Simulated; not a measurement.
## Run report: LaCo₂B₂, single-point calculation

System: LaCo₂B₂ (I4/mmm, 5 atoms in the cell).
Method: DFT, PBE, plane waves, PAW, spin-polarised.

The structure was built on a prototype by a generator; it need not be a known phase.

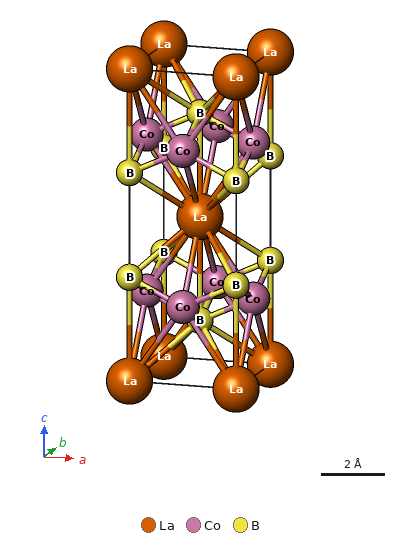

Figure 1. The structure as given in the input (ball-and-stick view of the cell 2 times as large as that of the calculation, set on its symmetry axes, seen slightly off an axis). An atom can appear more than once, as a periodic image.

### Key numbers

| quantity | value |
| --- | --- |
| outcome | converged |
| space group (tolerance 0.01 Å) | I4/mmm (139) |
| electrons treated | 51 |
| free energy | −16816.6468 eV |
| Fermi energy | 14.080 eV |
| net moment of the cell | 0.02 μB |
| integrated absolute moment | 0.02 μB |
| pressure | −0.98 GPa |
| largest force (length of the vector) | 0.003 eV/Å |
| hardware | 8 threads of Intel Xeon @ 2.50GHz (Skylake/Cascade Lake), 189 GiB of memory available, shared host |
| wall time | 29 s (CPU time 3.2 min) |
| peak memory | 0.6 GiB |

### Remarks

Settings chosen away from the usual ones: scf.occupations.method = "methfessel_paxton", scf.occupations.width = 0.01. Warnings of the run: the state was not tested for a lower one.

### Input file
```yaml
crystal:
  lattice:
    - [-1.800321150292, 1.800321150292, 5.162625229574]
    - [1.800321150292, -1.800321150292, 5.162625229574]
    - [1.800321150292, 1.800321150292, -5.162625229574]
  atoms:
    - { symbol: La, position: [6.972158275888e-23, 6.972158275918e-23, 2.296333757759e-34] }
    - { symbol: Co, position: [0.75, 0.25, 0.5], spin: 1.5 }
    - { symbol: Co, position: [0.25, 0.75, 0.5], spin: -1.5 }
    - { symbol: B, position: [0.3324131592605, 0.3324131592605, 3.568503630877e-33] }
    - { symbol: B, position: [0.6675868407395, 0.6675868407395, 6.302124936674e-33] }
basis:
  ecutwfc: 420
  ecutrho_ratio: 4
kpoints:
  mp_grid: { grid: [8, 8, 8] }
hamiltonian:
  xc: pbe
scf:
  occupations: { method: methfessel_paxton, width: 0.01 }
output:
  forces: true
  stress: true
magnetization:
  spin_polarized: true
```

Launch command:
```bash
dft run input.yaml --threads 8 --pin off --max-ram 12288MiB --backend cpu --events-out ev --progress --plain --runs-dir out
```

### Log
```
basis.fft_grid_basis auto: the FFT boxes are laid along the combinations [[1, 0, 1], [0, 1, 1], [0, 0, 1]] of the cell's own vectors, 3.601, 3.601 and 5.756 Å long. The dense box has 25×25×40 points. Along the cell's own vectors, as sized, it would have 40×40×40, 2.56 times as many. Of the 8 symmetry operations that the crystal satisfies within crystal.symmetry.tolerance (time reversal apart; of a slab, those that keep its plane) the dense box along the cell's own vectors carries 8, and the one as laid loses 6 of those. basis.fft_grid_basis: typed keeps the cell's own vectors: state it where this run's energies or levels are differenced outside the engine with another run's, or held beside a run that keeps those vectors.
Engine: dft, x86_64-unknown-linux-gnu
Pseudopotentials: kind: paw
Pseudopotential: La, paw, valence charge 11, recommended cutoff 420 eV (normal), La.paw
Pseudopotential: Co, paw, valence charge 17, recommended cutoff 420 eV (normal), Co.paw
Pseudopotential: B, paw, valence charge 3, recommended cutoff 420 eV (normal), B.paw
Functional definition: PBE
  parameter kappa = 0.804
  parameter beta = 0.06672455060314922
  exchange = pbe_x(kappa = kappa, mu = beta*pi^2/3)
  correlation = pbe_c(beta = beta)
Crystal: 5 atoms, lattice volume = 66.931 Å³
Basis set: ecut = 420 eV, 1309 PW (Γ), FFT grids on a1+a3, a2+a3, a3, exchange–correlation on 50×50×80 points (8 copies of the dense FFT grid, shifted against one another)
Bands: 33, of which v1, the nominal top of the filled ones, is band 26 counted from 1 (25 counted from 0)
Symmetry: 8 space group operations
Space group: I-4m2 (ITA 119), of the structure as read, at distance tolerance 4.1e-5 Å
Magnetic group: BNS 139.538 (UNI 1198), of the structure as read, at distance tolerance 4.1e-5 Å
k-points: 59 of 512 (time reversal used)
Non-local potential: La, projectors of the file, l = 0: 3, l = 1: 2, l = 2: 2, l = 3: 3
Non-local potential: Co, projectors of the file, l = 0: 3, l = 1: 2, l = 2: 3, l = 3: 1
Non-local potential: B, projectors of the file, l = 0: 2, l = 1: 2, l = 2: 1
PAW form: soft (Blöchl's): semilocal exchange-correlation on the pseudo side does not see the compensation charge
PAW one-centre angular grid: La, 590 points (default); XC on 64 Gauss nodes
PAW one-centre angular grid: Co, 590 points (default); XC on 64 Gauss nodes
PAW one-centre angular grid: B, 110 points (default); XC on 64 Gauss nodes
Initial density: superposition of atomic densities (chi_scale 0.1, normalization cell, long waves kept (reshape's long-wave potential 0.00 eV rms))
Starting moments: Σ|m| = 3 μB on 2 of 5 sites
Starting magnetic order: antiferromagnet; an inversion exchanges its spin sublattices: spin-degenerate at every k-point
Initial wavefunctions: pseudopotential atomic-orbital guess
Functional: x = pbe(κ = 0.804, μ = 0.2195149727645171), c = pbe(β = 0.06672455060314922)
SCF iter   1: F=—  HF=-16823.898803 eV  |F-HF|=—  |Δ(HF+E_count)|=         —  Δρ=1.54e-1 (↑1.54e-1 ↓1.54e-1)  dr2=3.92e1  dr2_m=2.48e0  M=-0.000 μB ∫|m|=1.412 μB  β_m=0.30  ethr=3.10e-3  ⟨swp⟩=4.0  Hψ=15033  notcnv=0
Mixer restart at iter 1: flushing history
preconditioner: auto → Resta (q_TF=auto, 2.607 Å⁻¹)  ε∞=12.8  [insulator: Δε(μ)=0.012 eV  Ē_g=7.587 eV  σ=0.010 eV  W_gap=0.59  n_scr=24 (ndim 8)  ℏωp=26.1 eV  f_vac=0.000  D(μ)=4.59/eV (n_scr^D=52)  ε∞_Penn≈12.8]
spin=Collinear: Resta preconditioning applied to the charge; magnetization (m = ρ↑ − ρ↓) channel mixes plain (no charge-response kernel on spin).
SCF iter   2: F=—  HF=-16812.270650 eV  |F-HF|=—  |Δ(HF+E_count)|=    1.16e1  Δρ=6.11e-2 (↑6.11e-2 ↓6.11e-2)  dr2=8.83e-1  dr2_m=1.86e0  M=0.000 μB ∫|m|=1.091 μB  β_m=0.30  ethr=3.10e-3  ⟨swp⟩=4.0  Hψ=10728  notcnv=0  defer=310
SCF iter   3: F=—  HF=-16813.828367 eV  |F-HF|=—  |Δ(HF+E_count)|=    1.56e0  Δρ=5.21e-2 (↑5.21e-2 ↓5.21e-2)  dr2=4.48e-1  dr2_m=1.51e0  M=0.000 μB ∫|m|=0.851 μB  β_m=0.36  ethr=1.73e-3  ⟨swp⟩=2.5  Hψ=6912  notcnv=0  defer=310
SCF iter   4: F=—  HF=-16815.902058 eV  |F-HF|=—  |Δ(HF+E_count)|=    2.07e0  Δρ=3.42e-2 (↑3.42e-2 ↓3.42e-2)  dr2=9.28e-1  dr2_m=5.07e-1  M=-0.000 μB ∫|m|=0.420 μB  β_m=0.64  ethr=8.79e-4  ⟨swp⟩=3.6  Hψ=7983  notcnv=0  defer=308
SCF iter   5: F=—  HF=-16816.551330 eV  |F-HF|=—  |Δ(HF+E_count)|=   6.49e-1  Δρ=1.23e-2 (↑1.23e-2 ↓1.23e-2)  dr2=2.09e-1  dr2_m=2.11e-4  M=-0.000 μB ∫|m|=0.027 μB  β_m=0.82  ethr=8.79e-4  ⟨swp⟩=3.7  Hψ=9158  notcnv=0  defer=280
SCF iter   6: F=—  HF=-16816.634169 eV  |F-HF|=—  |Δ(HF+E_count)|=   8.28e-2  Δρ=5.74e-3 (↑5.74e-3 ↓5.73e-3)  dr2=6.28e-2  dr2_m=5.53e-5  M=-0.000 μB ∫|m|=0.010 μB  β_m=0.91  ethr=4.10e-4  ⟨swp⟩=2.2  Hψ=6303  notcnv=0  defer=276
SCF iter   7: F=—  HF=-16816.645956 eV  |F-HF|=—  |Δ(HF+E_count)|=   1.18e-2  Δρ=1.85e-3 (↑1.75e-3 ↓1.85e-3)  dr2=6.74e-3  dr2_m=3.26e-5  M=0.000 μB ∫|m|=0.005 μB  β_m=0.89  ethr=1.23e-4  ⟨swp⟩=2.2  Hψ=6160  notcnv=0  defer=276
SCF iter   8: F=—  HF=-16816.646743 eV  |F-HF|=—  |Δ(HF+E_count)|=   7.87e-4  Δρ=1.15e-3 (↑1.15e-3 ↓9.87e-4)  dr2=2.05e-3  dr2_m=7.50e-6  M=0.000 μB ∫|m|=0.003 μB  β_m=0.60  ethr=1.32e-5  ⟨swp⟩=2.1  Hψ=7281  notcnv=0  defer=276
SCF iter   9: F=—  HF=-16816.646779 eV  |F-HF|=—  |Δ(HF+E_count)|=   3.58e-5  Δρ=1.21e-4 (↑1.11e-4 ↓1.21e-4)  dr2=1.93e-5  dr2_m=2.40e-6  M=0.000 μB ∫|m|=0.002 μB  β_m=0.80  ethr=4.01e-6  ⟨swp⟩=2.1  Hψ=5818  notcnv=0  defer=274
SCF iter  10: F=—  HF=-16816.646795 eV  |F-HF|=—  |Δ(HF+E_count)|=   1.63e-5  Δρ=9.52e-5 (↑9.52e-5 ↓9.02e-5)  dr2=2.12e-5  dr2_m=6.94e-7  M=0.000 μB ∫|m|=0.002 μB  β_m=0.80  ethr=3.79e-8  ⟨swp⟩=2.0  Hψ=6763  notcnv=0  defer=274
SCF iter  11: F=—  HF=-16816.646690 eV  |F-HF|=—  |Δ(HF+E_count)|=         —  Δρ=4.66e-5 (↑4.12e-5 ↓4.66e-5)  dr2=7.34e-6  dr2_m=6.26e-8  M=0.000 μB ∫|m|=0.001 μB  β_m=0.80  ethr=3.79e-8  ⟨swp⟩=2.0  Hψ=5094  notcnv=0  defer=274
Mixer restart at iter 11: flushing history
iteration 11: the input's own smearing fills from here on; a Gaussian of 0.01 eV has filled iterations ahead of it
SCF iter  12: F=—  HF=-16816.646693 eV  |F-HF|=—  |Δ(HF+E_count)|=   3.28e-6  S|Δr|=    0.00e0  Δρ=1.73e-4 (↑1.73e-4 ↓1.66e-4)  dr2=6.84e-5  dr2_m=4.16e-8  M=0.000 μB ∫|m|=0.001 μB  β_m=0.80  ethr=1.44e-8  ⟨swp⟩=2.0  Hψ=5134  notcnv=0  defer=274
SCF iter  13: F=—  HF=-16816.646690 eV  |F-HF|=—  |Δ(HF+E_count)|=   2.56e-6  S|Δr|=    0.00e0  Δρ=1.11e-4 (↑9.99e-5 ↓1.11e-4)  dr2=2.39e-5  dr2_m=4.03e-8  M=0.000 μB ∫|m|=0.001 μB  β_m=0.55  ethr=1.44e-8  ⟨swp⟩=2.1  Hψ=5916  notcnv=0  defer=274
SCF iter  14: F=—  HF=-16816.646690 eV  |F-HF|=—  |Δ(HF+E_count)|=   5.17e-7  S|Δr|=    0.00e0  Δρ=8.35e-5 (↑8.35e-5 ↓7.52e-5)  dr2=1.40e-5  dr2_m=4.44e-8  M=0.001 μB ∫|m|=0.001 μB  β_m=0.35  ethr=1.44e-8  ⟨swp⟩=2.0  Hψ=4672  notcnv=0  defer=274
SCF iter  15: F=—  HF=-16816.646689 eV  |F-HF|=—  |Δ(HF+E_count)|=   7.08e-7  S|Δr|=    0.00e0  Δρ=2.35e-5 (↑2.35e-5 ↓1.63e-5)  dr2=7.11e-7  dr2_m=5.12e-8  M=0.001 μB ∫|m|=0.001 μB  β_m=0.68  ethr=1.44e-8  ⟨swp⟩=1.4  Hψ=3817  notcnv=0  defer=274
SCF iter  16: F=—  HF=-16816.646690 eV  |F-HF|=—  |Δ(HF+E_count)|=   9.70e-7  S|Δr|=    0.00e0  Δρ=2.85e-5 (↑2.85e-5 ↓2.74e-5)  dr2=1.50e-7  dr2_m=4.40e-7  M=0.003 μB ∫|m|=0.003 μB  β_m=0.84  ethr=1.39e-9  ⟨swp⟩=2.0  Hψ=6233  notcnv=0  defer=274
SCF iter  17: F=—  HF=-16816.646694 eV  |F-HF|=—  |Δ(HF+E_count)|=   3.57e-6  S|Δr|=    0.00e0  Δρ=5.47e-5 (↑5.47e-5 ↓5.47e-5)  dr2=1.26e-8  dr2_m=1.84e-6  M=0.007 μB ∫|m|=0.007 μB  β_m=0.80  ethr=1.96e-10  ⟨swp⟩=10.9  Hψ=19067  notcnv=0  recentre
SCF iter  18: F=-16816.646699 eV  HF=-16816.646693 eV  |F-HF|=5.94e-6  |Δ(HF+E_count)|=   2.63e-7  S|Δr|=    0.00e0  Δρ=5.39e-5 (↑5.39e-5 ↓5.28e-5)  dr2=1.62e-8  dr2_m=1.74e-6  M=0.006 μB ∫|m|=0.006 μB  β_m=0.90  ethr=2.46e-11  ⟨swp⟩=4.0  Hψ=10615  notcnv=0
SCF iter  19: F=-16816.646724 eV  HF=-16816.646705 eV  |F-HF|=1.87e-5  |Δ(HF+E_count)|=   1.21e-5  S|Δr|=    0.00e0  Δρ=9.41e-5 (↑9.41e-5 ↓9.38e-5)  dr2=2.39e-8  dr2_m=5.41e-6  M=0.012 μB ∫|m|=0.012 μB  β_m=0.95  ethr=2.46e-11  ⟨swp⟩=5.0  Hψ=14914  notcnv=0
SCF iter  20: F=-16816.646770 eV  HF=-16816.646742 eV  |F-HF|=2.79e-5  |Δ(HF+E_count)|=   3.66e-5  S|Δr|=    0.00e0  Δρ=1.14e-4 (↑1.12e-4 ↓1.14e-4)  dr2=2.29e-8  dr2_m=7.90e-6  M=0.018 μB ∫|m|=0.019 μB  β_m=0.98  ethr=2.46e-11  ⟨swp⟩=5.5  Hψ=15490  notcnv=0
SCF iter  21: F=-16816.646690 eV  HF=-16816.646689 eV  |F-HF|=3.00e-7  |Δ(HF+E_count)|=   5.28e-5  S|Δr|=    0.00e0  Δρ=1.27e-5 (↑1.19e-5 ↓1.27e-5)  dr2=5.65e-9  dr2_m=9.13e-8  M=0.001 μB ∫|m|=0.001 μB  β_m=0.98  ethr=2.46e-11  ⟨swp⟩=5.9  Hψ=16362  notcnv=0  recentre
SCF iter  22: F=-16816.646786 eV  HF=-16816.646786 eV  |F-HF|=9.65e-8  |Δ(HF+E_count)|=   9.69e-5  S|Δr|=    0.00e0  Δρ=6.40e-5 (↑6.40e-5 ↓3.33e-5)  dr2=1.36e-6  dr2_m=1.13e-6  M=0.021 μB ∫|m|=0.022 μB  β_m=0.99  ethr=1.11e-11  ⟨swp⟩=7.0  Hψ=18734  notcnv=0
SCF iter  23: F=-16816.646691 eV  HF=-16816.646690 eV  |F-HF|=1.13e-6  |Δ(HF+E_count)|=   9.63e-5  S|Δr|=    0.00e0  Δρ=2.50e-5 (↑2.50e-5 ↓2.46e-5)  dr2=7.53e-8  dr2_m=3.56e-7  M=0.003 μB ∫|m|=0.003 μB  β_m=0.99  ethr=1.11e-11  ⟨swp⟩=2.6  Hψ=19020  notcnv=0  recentre
SCF iter  24: F=-16816.646692 eV  HF=-16816.646690 eV  |F-HF|=1.69e-6  |Δ(HF+E_count)|=   3.69e-7  S|Δr|=    0.00e0  Δρ=2.95e-5 (↑2.95e-5 ↓2.89e-5)  dr2=4.28e-8  dr2_m=5.15e-7  M=0.003 μB ∫|m|=0.003 μB  β_m=0.99  ethr=1.11e-11  ⟨swp⟩=3.4  Hψ=10658  notcnv=0  recentre
SCF iter  25: F=-16816.646694 eV  HF=-16816.646691 eV  |F-HF|=2.87e-6  |Δ(HF+E_count)|=   9.18e-7  S|Δr|=    0.00e0  Δρ=3.93e-5 (↑3.93e-5 ↓3.87e-5)  dr2=1.29e-7  dr2_m=8.96e-7  M=0.004 μB ∫|m|=0.004 μB  β_m=0.99  ethr=1.11e-11  ⟨swp⟩=4.0  Hψ=11989  notcnv=0  recentre
SCF iter  26: F=-16816.646781 eV  HF=-16816.646782 eV  |F-HF|=1.64e-6  |Δ(HF+E_count)|=   9.13e-5  S|Δr|=    0.00e0  Δρ=9.69e-5 (↑7.02e-5 ↓9.69e-5)  dr2=6.56e-6  dr2_m=2.41e-6  M=0.021 μB ∫|m|=0.024 μB  β_m=0.99  ethr=1.11e-11  ⟨swp⟩=5.6  Hψ=14564  notcnv=0  defer=2
SCF iter  27: F=-16816.646783 eV  HF=-16816.646788 eV  |F-HF|=5.12e-6  |Δ(HF+E_count)|=   5.74e-6  S|Δr|=    0.00e0  Δρ=6.26e-5 (↑6.26e-5 ↓4.46e-5)  dr2=5.38e-6  dr2_m=1.88e-7  M=0.020 μB ∫|m|=0.023 μB  β_m=0.88  ethr=1.11e-11  ⟨swp⟩=4.1  Hψ=11170  notcnv=0  defer=2
SCF iter  28: F=-16816.646788 eV  HF=-16816.646788 eV  |F-HF|=1.38e-7  |Δ(HF+E_count)|=   3.41e-7  S|Δr|=    0.00e0  Δρ=2.29e-5 (↑2.29e-5 ↓1.50e-5)  dr2=1.98e-7  dr2_m=1.73e-7  M=0.020 μB ∫|m|=0.023 μB  β_m=0.94  ethr=1.11e-11  ⟨swp⟩=3.0  Hψ=8416  notcnv=0  defer=2
SCF iter  29: F=-16816.646788 eV  HF=-16816.646788 eV  |F-HF|=8.94e-8  |Δ(HF+E_count)|=   7.02e-8  S|Δr|=    0.00e0  Δρ=9.17e-6 (↑5.94e-6 ↓9.17e-6)  dr2=1.11e-7  dr2_m=3.63e-9  M=0.020 μB ∫|m|=0.023 μB  β_m=0.97  ethr=1.11e-11  ⟨swp⟩=4.4  Hψ=13134  notcnv=0
SCF iter  30: F=-16816.646788 eV  HF=-16816.646788 eV  |F-HF|=6.78e-8  |Δ(HF+E_count)|=   1.35e-9  S|Δr|=    0.00e0  Δρ=6.56e-6 (↑5.34e-6 ↓6.56e-6)  dr2=7.51e-8  dr2_m=6.75e-10  M=0.020 μB ∫|m|=0.023 μB  β_m=0.98  ethr=1.11e-11  ⟨swp⟩=3.2  Hψ=9726  notcnv=0
SCF iter  31: F=-16816.646788 eV  HF=-16816.646788 eV  |F-HF|=1.40e-7  |Δ(HF+E_count)|=   1.90e-7  S|Δr|=    0.00e0  Δρ=8.74e-6 (↑8.69e-6 ↓8.74e-6)  dr2=6.98e-9  dr2_m=4.48e-8  M=0.020 μB ∫|m|=0.023 μB  β_m=0.38  ethr=1.11e-11  ⟨swp⟩=4.1  Hψ=12628  notcnv=0
SCF iter  32: F=-16816.646787 eV  HF=-16816.646783 eV  |F-HF|=4.03e-6  |Δ(HF+E_count)|=   5.22e-6  S|Δr|=    0.00e0  Δρ=4.55e-5 (↑4.51e-5 ↓4.55e-5)  dr2=8.77e-9  dr2_m=1.26e-6  M=0.020 μB ∫|m|=0.024 μB  β_m=0.93  ethr=1.11e-11  ⟨swp⟩=5.2  Hψ=15223  notcnv=0  recentre
SCF iter  33: F=-16816.646788 eV  HF=-16816.646788 eV  |F-HF|=3.78e-10  |Δ(HF+E_count)|=   5.40e-6  S|Δr|=    0.00e0  Δρ=5.37e-7 (↑5.37e-7 ↓4.36e-7)  dr2=4.39e-10  dr2_m=4.00e-12  M=0.020 μB ∫|m|=0.023 μB  ethr=1.11e-11  ⟨swp⟩=5.0  Hψ=14998  notcnv=0
SCF 1 converged in 33 iterations: F = -16816.646788 eV  dr2 = 4.39e-10
  greatest PAW one-centre occupation: 1.000 electrons in one spin orbital (limit 2), on the Co atom at site 1 (counted from 0), in its partial waves of l = 0
```

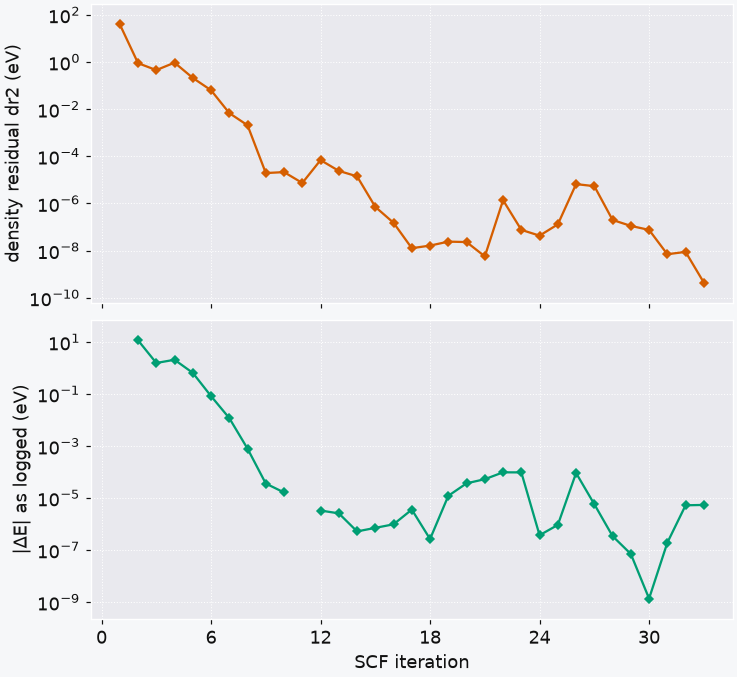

Figure 2. Convergence of the self-consistent field: density residual dr2 and size of the energy change against the SCF iteration. The residual falls unevenly and jumps up by a factor of two or more 5 times on the way down.

```
this state was not tested for a lower state beside it, because cold or Methfessel-Paxton smearing, or corrected tetrahedra, fill the levels in a way that the test cannot read (fill_not_monotonic; see scf.lower_state_search)
SCF converged after 33 iterations
Magnetization: 0.0200 μB (25.5100 up, 25.4900 down)
Absolute magnetization: 0.0231 μB (∫|ρ↑−ρ↓|, with the PAW one-centre terms)
Spin contamination: 0.0015 ħ² per cell (⟨S²⟩ above its minimum at these occupations)
Per-site moments (μB) at R_I (Å): [(0.008733012729811652, 1.2698378152036456), (-0.0005187776563691641, 0.8214085051480511), (-0.0005163463904855379, 0.8214085051480511), (-0.00011339906680181403, 0.8214085051480511), (-0.00011339906680155103, 0.8214085051480511)]
Free energy (F): -16816.646788 eV
Harris-Foulkes:  -16816.646788 eV  (|F-HF|=3.78e-10)
Internal energy: -16816.646768 eV  (E = F + TS)
E sigma→0 (E₀):  -16816.646783 eV
Entropy (-TS):   -0.000020 eV (-0.004 meV/atom)
Fermi energy:    14.080491 eV
Step filling:    the computed levels leave a gap of 0.0053 eV = 0.5 smearing widths at the electron count; against every level under it full and every level over it empty, smearing changes F+E_penalty+E_count by +2.21e-3 meV and its σ→0 estimate by +7.29e-3 meV
--- Per-component energies (eV) ---
  E_band       = -602.445814
  E_kinetic    = 1200.877155
  E_local      = -8907.262112  (includes V_loc(G=0)·N_el)
  E_nonlocal   = 1021.535082
  E_hartree    = 3881.618433
  E_xc         = -524.078862
  E_vxc        = -637.624507  (∫ρ·V_xc dr)
  E_paw        = -8601.584146  (= ΣΔE_a)
  E_vpaw       = -1043.210628  (= ΣTr[D̂ρ^β])
  E_aug_tail   = 0.000191  (compensation charges beyond the density's cutoff)
  E_ewald      = -4887.752509
  E_smearing   = -0.000020  (= −TS)
  E_closure    = 0.000000  (closes the sum)
  Σ components = -16816.646788   (vs F -16816.646788, Δ=0.00e0)
--- Forces (eV/Å), atoms counted from 1 ---
  atom   1  La     0.00000000     0.00000000     0.00000000
  atom   2  Co     0.00000000    -0.00000000    -0.00000000
  atom   3  Co    -0.00000000     0.00000000     0.00000000
  atom   4  B      0.00000000     0.00000000     0.00272799
  atom   5  B     -0.00000000     0.00000000    -0.00272799
  max |Σ_I F_I| component: 2.78e-17 eV/Å
--- Stress (GPa, compression-positive) ---
       -0.961681       0.000000       0.000000
        0.000000      -0.961681       0.000000
        0.000000       0.000000      -1.007863
  P = ⅓ Tr σ = -0.9771 GPa (-9.771 kbar)
```
